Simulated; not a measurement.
**C2H5ClGeO: density, localisation and related maps**

```yaml
atoms:
  - { symbol: Cl, position_ang: [-1.3958, -0.5512, -1.9736] }
  - { symbol: C, position_ang: [-1.0532, -0.1670, -0.2283] }
  - { symbol: C, position_ang: [0.2186, -0.8959, 0.2349] }
  - { symbol: Ge, position_ang: [1.0091, 0.8972, 0.2614] }
  - { symbol: O, position_ang: [-0.7689, 1.1828, -0.0615] }
  - { symbol: H, position_ang: [-1.9746, -0.4450, 0.2850] }
  - { symbol: H, position_ang: [0.1066, -1.3237, 1.2316] }
  - { symbol: H, position_ang: [0.6039, -1.6423, -0.4529] }
  - { symbol: H, position_ang: [1.4316, 1.5234, 1.5984] }
  - { symbol: H, position_ang: [1.9058, 1.3705, -0.8919] }
```

Geometry: PBE0-D4/def2-TZVP.

The calculation used RKS PBE0-D4/def2-TZVPP.

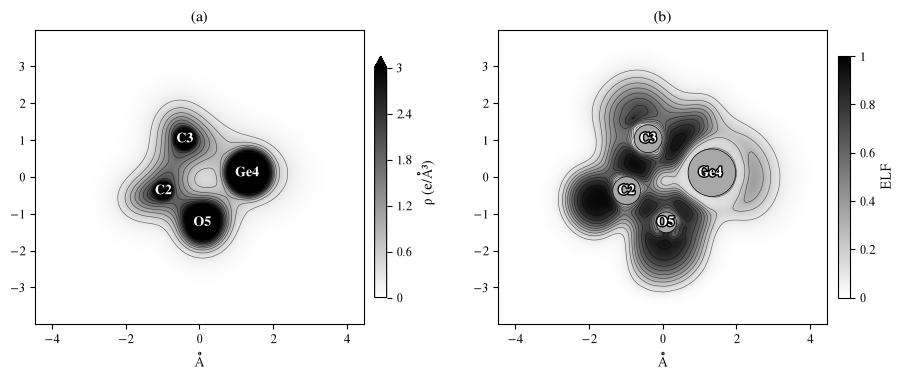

Figure 1. (a) electron density; (b) ELF on the plane of atoms C3, Ge4 and O5. Grey discs cover the atomic cores in the ELF map.

**What does the map show?**

- Atoms in the plane: C, Ge and O.
- C–O (1.39 Å): the density is about 2.2 e/Å³ at the midpoint, with its minimum of 1.9 e/Å³ about 0.5 Å from C; the ELF peaks at about 0.85 between the atoms: a shared but strongly polarised pair.
- C–C (1.54 Å): ρ at the midpoint is about 1.7 e/Å³; the ELF peaks at about 0.95 between the atoms: a shared electron pair.
- Ge–O (1.83 Å): the density is about 0.91 e/Å³ at the midpoint; the ELF peaks at about 0.85 in the valence shell of O, 0.7 Å from its nucleus, and is about 0.35 at the midpoint.
- C–Ge (1.96 Å): ρ is about 0.86 e/Å³ halfway; the ELF peaks at about 0.90 in the valence shell of C, 0.7 Å from its nucleus, and is about 0.70 at the midpoint.
- The ELF also peaks beside O5, away from the bonds: lone-pair regions.

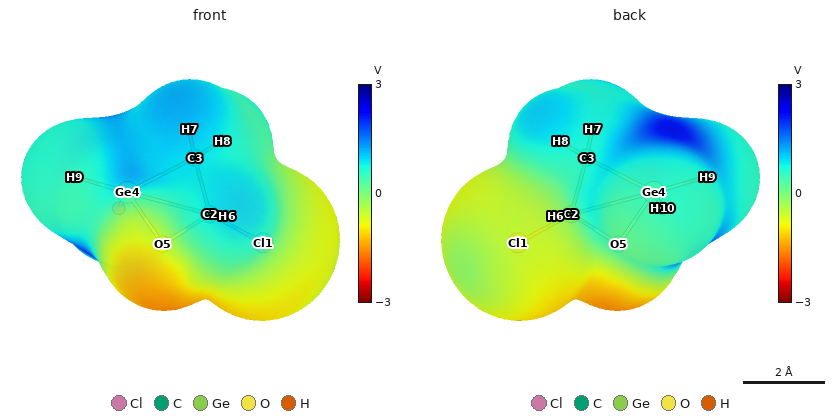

Figure 2. The molecular electrostatic potential painted on the density surface at 0.002 e/bohr³, seen from the front and from behind; red is negative and blue positive.

**Where is the surface potential most negative and most positive?**

The most negative region (about −1.5 V, or −35 kcal/mol for a unit charge) lies over O5, the most positive (about +2.3 V, or +53 kcal/mol for a unit charge) over Ge4. O5 is a likely acceptor of a hydrogen bond.

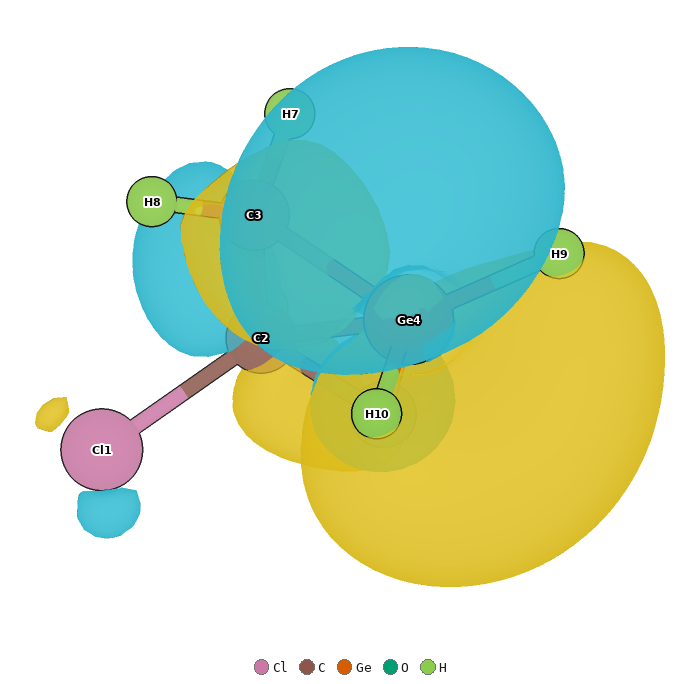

Figure 3. One frontier orbital at ±0.08 Å⁻³ᐟ² (yellow and cyan are the two phases), seen at an oblique angle.

**Which orbital is it: HOMO or LUMO?**

The LUMO, at −0.66 eV. Its weight (Hirshfeld) is mainly on Ge4 (about 60 %), C3 (about 10 %), O5 (about 10 %), H9 (about 5 %) and H10 (about 5 %).

Time and hardware: the PBE0-D4/def2-TZVPP single point behind this (10 atoms in its input) needed 4.4 s of wall time on 4 threads of Arm Neoverse V1. Command: `dft run in.yaml --threads 4 --pin off --events-out ev --progress --plain --max-ram 10444MiB`. The host was shared, and the program was a development build.
